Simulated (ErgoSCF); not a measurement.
**One shape, several levels: AlH2Cl (SMILES [H][Al]([H])[Cl])**

We compute a comparison of 6 runs (HF/STO-3G, HF/3-21G, HF/def2-SVP, B3LYP/6-31G*, PBE/6-31G*, PBE0/def2-SVP) of AlH2Cl. 

The calculation is run with ErgoSCF 3.8.

3 further runs of the same task are left out: 1 that didn't finish, 2 set aside as unsound or not needed.

### Step 1. The system as given

AlH2Cl: 4 atoms, total charge 0, spin state singlet. As SMILES, `[H][Al]([H])[Cl]`. Geometry: a GFN2-xTB relaxation, a rough one for these elements and not checked as a minimum.

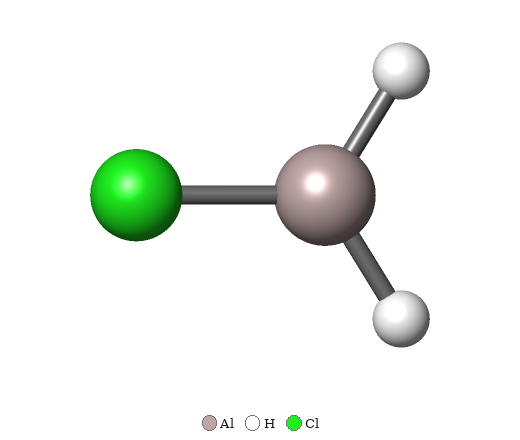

The structure, seen from a chosen angle (aluminium light grey, hydrogen white, chlorine green).

### Step 2. The energy at HF/STO-3G (run 1)

File job.ego:

```
set_nthreads("env")
molecule_inline Angstrom
Al 0.049780 0.082930 -0.002200
H  1.587020 0.109500 0.013310
H  -0.651090 1.451440 -0.019500
Cl -0.985710 -1.643880 0.008400
EOF
scf.output_mulliken_pop = 1
basis = "STO-3G"
scf.max_number_of_iterations = 120
scf.use_diagonalization = 1
charge = 0
tmpdir = "."
run "HF"
```

The basis set STO-3G is read from a file made from the Basis Set Exchange's data (not shown).

Command:

```sh
$ ergo job.ego
```

The log of the run:

```text
[...]
INSC SCF_general constructor, number of basis functions: 20
[...]
INSC Energy   1 =       -639.21939827922
[...]
INDE E_LUMO =          0.29189692026
[...]
INSC Energy  10 =       -694.83060738533  ( diff     -0.000000000001592 )
[...]
RESC CONVERGED after  10 iterations.
RESC FINAL ENERGY:       -694.83060738533
[...]
INSC SCF: dipole_moment_x [atomic units] =       0.46716706
INSC SCF: dipole_moment_y [atomic units] =       0.77885585
INSC SCF: dipole_moment_z [atomic units] =      -0.00982705
[...]
```

Wall time 0.89 s (1 thread of Arm Neoverse V2, shared host); peak memory 0.26 GiB.

### Step 3. The energy at HF/3-21G (run 2)

File input.ego:

```
set_nthreads(1)
scf.output_mulliken_pop = 1
scf.max_number_of_iterations = 120
scf.use_diagonalization = 1
basis = "3-21G"
tmpdir = "."
molecule_inline Angstrom
Al 0.049780 0.082930 -0.002200
H  1.587020 0.109500 0.013310
H  -0.651090 1.451440 -0.019500
Cl -0.985710 -1.643880 0.008400
EOF
run "HF"
```

The basis set 3-21G is read from a file made from the Basis Set Exchange's data (not shown).

Command:

```sh
$ ergo input.ego
```

The log of the run:

```text
[...]
INSC SCF_general constructor, number of basis functions: 30
[...]
INSC Energy   1 =       -494.02835953137
[...]
INDE E_LUMO =          0.03393180537
[...]
INSC Energy  16 =       -699.08055369955  ( diff     -0.000000000004661 )
[...]
RESC CONVERGED after  16 iterations.
RESC FINAL ENERGY:       -699.08055369955
[...]
INSC SCF: dipole_moment_x [atomic units] =       0.39232216
INSC SCF: dipole_moment_y [atomic units] =       0.65400059
INSC SCF: dipole_moment_z [atomic units] =      -0.00903792
[...]
```

It took 1.3 s on 1 thread of Arm Neoverse V2, shared host; peak memory 0.26 GiB.

Run 3 isn't shown in full; the table further down has it.

### Step 4. A single-point energy at B3LYP/6-31G(d) (spherical functions) (run 4)

File job.ego:

```
set_nthreads(1)
molecule_inline
Al     0.09407057     0.15671499    -0.00415740
H      2.99903315     0.20692501     0.02515225
H     -1.23038178     2.74282409    -0.03684966
Cl    -1.86272194    -3.10648298     0.01587370
EOF
scf.max_number_of_iterations = 120
basis = "6-31G*"
scf.output_mulliken_pop = 1
XC.radint = 1e-11
tmpdir = "."
XC.sparse_mode = 0
XC.angint = 41
scf.use_diagonalization = 1
charge = 0
run "B3LYP-G"
```

The basis set 6-31G* is read from a file made from the Basis Set Exchange's data (not shown).

Command:

```sh
$ ergo job.ego
```

The log of the run:

```text
[...]
INDF Weighted mixed functional:
[...]
INSC Energy   1 =       -410.87447574767
[...]
INDE E_LUMO =         -0.06173044646
[...]
INSC Energy  16 =       -703.87451128363  ( diff      0.000000000001819 )
[...]
RESC CONVERGED after  16 iterations.
RESC FINAL ENERGY:       -703.87451128363
[...]
INSC SCF: dipole_moment_x [atomic units] =       0.16228655
INSC SCF: dipole_moment_y [atomic units] =       0.27041715
INSC SCF: dipole_moment_z [atomic units] =      -0.00563813
[...]
```

It took 7.2 s on 1 thread of Arm Neoverse V2, shared host; peak memory 0.26 GiB.

Run 5 isn't shown in full; the table further down has it.

### Step 5. A single-point energy at PBE0/def2-SVP (run 6)

File job.ego:

```
# AlClH2
set_nthreads("env")
molecule_inline
Al     0.09407057     0.15671499    -0.00415740
H      2.99903315     0.20692501     0.02515225
H     -1.23038178     2.74282409    -0.03684966
Cl    -1.86272194    -3.10648298     0.01587370
EOF
basis = "def2-SVP"
charge = 0
XC.sparse_mode = 0
scf.max_number_of_iterations = 120
XC.radint = 1e-11
scf.use_diagonalization = 1
XC.angint = 41
scf.output_mulliken_pop = 1
tmpdir = "."
run "PBE0"
```

The basis set def2-SVP is read from a file made from the Basis Set Exchange's data (not shown).

Command:

```sh
$ ergo job.ego
```

The log of the run:

```text
[...]
INDF Weighted mixed functional:
[...]
INSC Energy   1 =       -372.29852013103
[...]
INDE E_LUMO =         -0.05125478204
[...]
INSC Energy  16 =       -703.38198983354  ( diff      0.000000000000341 )
[...]
RESC CONVERGED after  16 iterations.
RESC FINAL ENERGY:       -703.38198983354
[...]
INSC SCF: dipole_moment_x [atomic units] =       0.10319404
INSC SCF: dipole_moment_y [atomic units] =       0.17186549
INSC SCF: dipole_moment_z [atomic units] =      -0.00540939
[...]
```

Run time: 6.6 s. Hardware: 1 thread of Arm Neoverse V2, shared host; peak memory 0.26 GiB.

### Step 6. Overview of the runs

| run | level | integration grid | radint | energy (Eh) | dipole moment (D) | wall time |
| --- | --- | --- | --- | --- | --- | --- |
| 1 | HF/STO-3G | – | – | -694.830607 | 2.31 | 0.89 s |
| 2 | HF/3-21G | – | – | -699.080554 | 1.94 | 1.3 s |
| 3 | HF/def2-SVP | – | – | -702.414333 | 0.65 | 5.1 s |
| 4 | B3LYP/6-31G* (spherical functions) | Turbo | 1e-11 | -703.874511 | 0.80 | 7.2 s |
| 5 | PBE/6-31G* (spherical functions) | Turbo | 1e-11 | -703.496643 | 0.73 | 4.8 s |
| 6 | PBE0/def2-SVP | Turbo | 1e-11 | -703.381990 | 0.51 | 6.6 s |

### Step 7. Outcome

```
            quantity          value
 run 6: total energy  -703.38199 Eh
run 6: dipole moment         0.51 D
```

The dipole moment (its size) runs from 0.51 D (PBE0/def2-SVP) to 2.31 D (HF/STO-3G). The two ends differ in method and basis. Totals of different functionals can't be ranked against each other. In run 1 the basis is minimal, so the values are rough. All runs together took 26 s, the longest 7.2 s.
